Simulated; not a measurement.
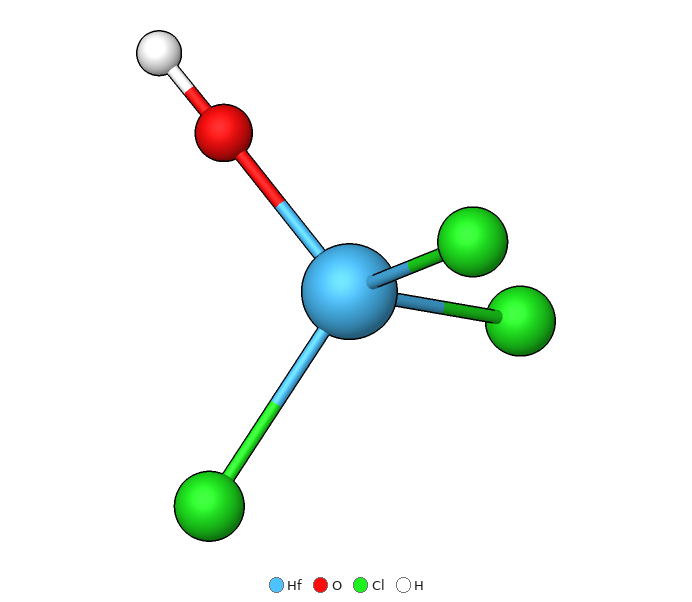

Charge 0, singlet. Sticks follow a distance rule. Harmonic vibrations computed with RKS PBE0-D4/def2-TZVP, core potentials on Hf at a stationary point of the same level.

> How many imaginary frequencies does it have?

A minimum: no imaginary frequency, and the lowest mode lies at 97 cm⁻¹.

> How many vibrational modes are there, and where do they lie?

12 modes: 97, 97, 104, 148, 148, 244, 245, 377, 386, 386, 740, 4004 cm⁻¹.

Cost: the PBE0-D4/def2-TZVP vibrational analysis behind this (6 atoms in its input) took 24 s on one NVIDIA H100 GPU, with 4 threads of AMD EPYC 7R13. The host and GPU were shared with other jobs. The program was a development build.
